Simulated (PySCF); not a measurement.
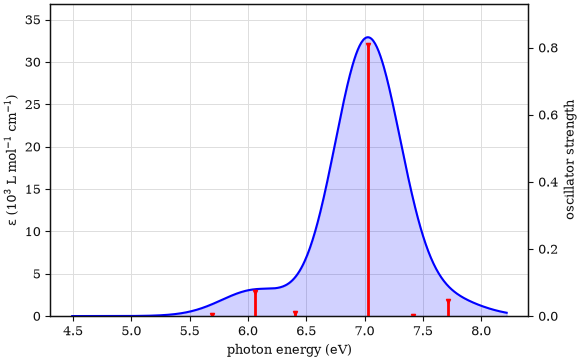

Vertical TDDFT excitations, PBE0/def2-SVPD (IEF-PCM dimethylsulfoxide) in PySCF, at a PBE0-D3(BJ)/def2-SVP geometry (no frequency check). Only the first 6 singlet excitations are included; each is broadened by a Gaussian of 1/e half-width 0.40 eV. Sticks give oscillator strengths (right axis).

Which molecule gives this spectrum?
A. C₇H₇NS, SMILES CC(=S)c1cccnc1
B. C₃H₅BF₃NO, SMILES [BH3-][N+]#CCOC(F)(F)F

Answer. B. Its lowest singlet lies at 5.69 eV (f = 0.004) and the brightest of those computed is S4 at 7.03 eV (176 nm), f = 0.809, mainly HOMO → LUMO+1 (73 %).

Note: one conformer of a flexible molecule; core orbitals are frozen in the response.

Cost: two timed runs behind this (TDDFT PBE0/def2-SVPD; inputs of 14 to 16 atoms) took 1.7 min of wall time each, on one thread of Intel Xeon at 2.5 GHz. The hosts were shared with other jobs.
